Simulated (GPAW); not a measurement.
# Deformation density of SiC

SiC in the cubic space group F4̄3m, a = 4.389 Å. Plotted is the PBE density from GPAW (a 550 eV cutoff and 7 × 7 × 7 k-points) minus the superposed densities of free spherical atoms, in a plane that holds the shortest Si–C distance. The geometry is the one relaxed with PBE. Red marks more electrons than in the free atoms, blue fewer; grey discs hide the 0.65 Å about each nucleus in or near the plane.

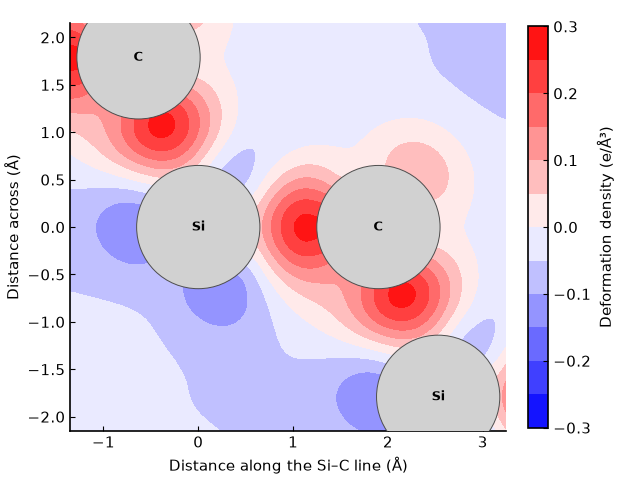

Si and C are 1.90 Å apart. Along the line between them the deformation density peaks 0.76 Å from C, at 0.287 e/Å³; halfway it is 0.248 e/Å³. This pile-up between the nuclei is the sign of a covalent bond. Summed over the region nearest to each atom, the charges are C −0.38 e and Si +0.38 e (positive: electrons lost). Charges counted in this way are much smaller than oxidation numbers. In the whole cell, more than half an ångström from the nuclei, the deformation density runs from −0.153 to 0.289 e/Å³.

Values given without a source come from calculations.

The run (GPAW, SCF and density, PBE, SiC, 2 atoms, k-mesh 7×7×7, cutoff 550 eV) took 5.2 s on 4 MPI ranks of Intel Xeon Platinum 8488C (Sapphire Rapids), shared host.
